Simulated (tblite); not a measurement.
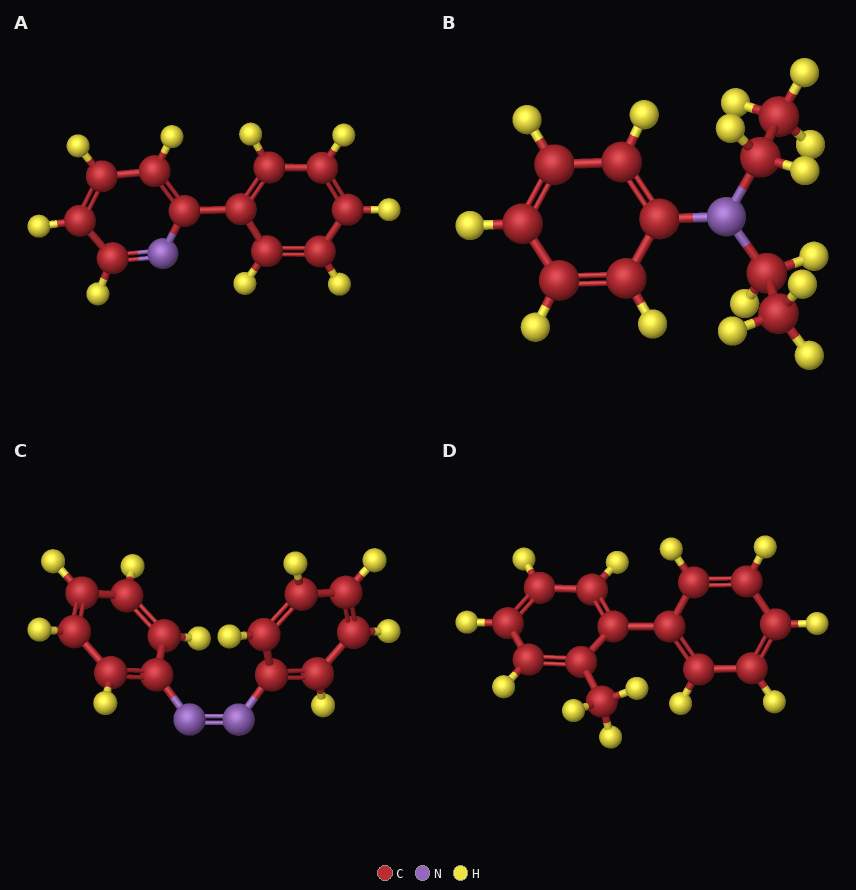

Simulated data, not a measurement (program: tblite).

Match each picture to its SMILES.
(1) CCN(CC)c1ccccc1
(2) c1ccc(/N=N\c2ccccc2)cc1
(3) Cc1ccccc1-c1ccccc1
(4) c1ccc(-c2ccccn2)cc1

Answer. A is (4), B is (1), C is (2), D is (3).

Time and hardware: 4 timed runs behind this (inputs of 21 to 26 atoms) took 1.1 to 1.8 s of wall time each, on 2 threads of Intel Xeon Platinum 8259CL or Intel Xeon Platinum 8488C. The hosts were shared, so the times are rough.
